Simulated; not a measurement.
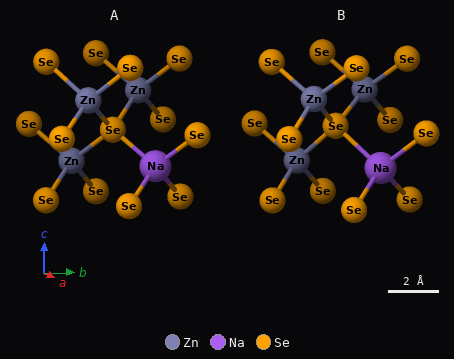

Two geometries of a defect cell of composition Zn31NaSe32, drawn at one scale. One is the start of a relaxation, the other its converged end. Style: ball-and-stick. Shown: the atoms within 4.2 Å of the atom that moves most (axes of the cell of the calculation (origin shifted)), slightly off an axis.

Theory: DFT, PBEsol, PAW, plane waves. Set-up: plane-wave cutoff 420 eV; k-point mesh 1 × 1 × 1; mesh shifted by (0.25, 0.25, 0.25); collinear spin; atoms relaxed in a fixed cell; force threshold 0.03 eV/Å; at most 80 steps.

> Which of the two is the end point?

Structure B is the relaxed one. Over 5 geometry steps the energy falls by 0.843 eV per cell of the calculation. The largest force component goes from 1.2 to 0.0063 eV/Å. The atom that moves furthest is a Se atom (0.26 Å along [−1 −1 1]). Largest moves by element: Se 0.26 Å, Na 0.10 Å, Zn 0.08 Å. The lattice vectors keep their values. Near-neighbour distances that change, for instance: Na–Se 2.412 → 2.659 Å, Na–Se 2.445 → 2.660 Å, Na–Se 2.510 → 2.658 Å, Se–Zn 2.454 → 2.393 Å. Among the angles between lasting bonds that change: Zn–Se–Na 110.0° → 103.4°, Zn–Se–Zn 108.5° → 113.8°, Zn–Se–Na 110.7° → 105.6°.

Time and hardware: the PBEsol relaxation behind this (64 atoms in its input) took 18 s (wall time) on one NVIDIA GB300 GPU, with 8 threads of Arm Neoverse V2. Command: `dft run in.yaml --threads 8 --pin off --max-ram 118750MiB --runs-dir r --events-out ev --progress --plain --backend cuda --devices 0,`. The host was shared with other jobs. The program was a development build.
